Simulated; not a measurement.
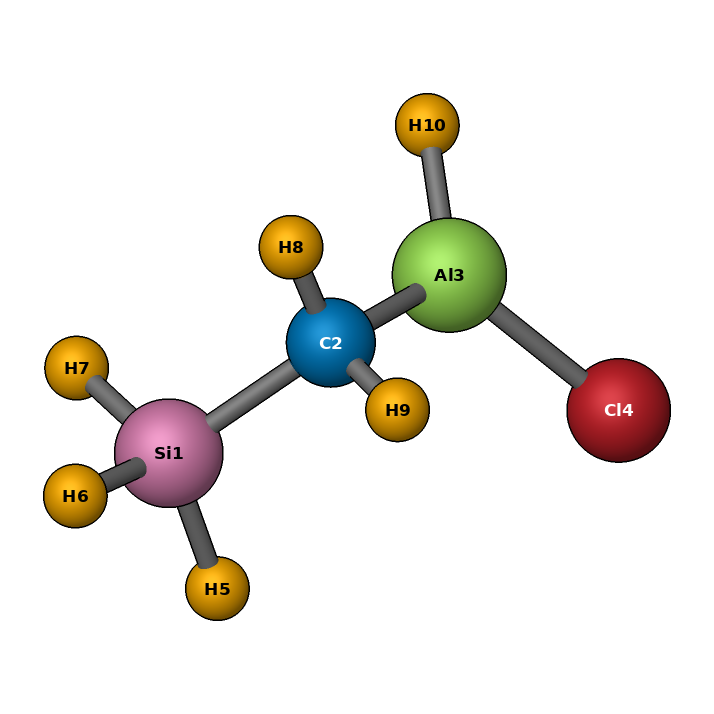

The questions are on Mulliken charges. The geometry was computed by an optimisation with PBE-D4/def2-SVP. No frequency run is at hand to confirm it as a minimum. Method: RKS PBE-D4/def2-SVP.

Which atom carries the highest charge (most positive or least negative)?

Al3 (0.59 e).

And the lowest?

C2 (−0.51 e).

Give the Mulliken charges atom by atom.

```tsv
atom	value (e)
Si1	0.26
C2	−0.51
Al3	0.59
Cl4	−0.25
H5	−0.05
H6	−0.05
H7	−0.05
H8	0.09
H9	0.10
H10	−0.13
```

Mulliken values depend strongly on the basis set and can even reverse the polarity of a bond.

Time and hardware: the run behind this (10 atoms in its input) took 48 s on 2 threads of Intel Xeon Platinum 8259CL. The host was shared, and the program was a development build.
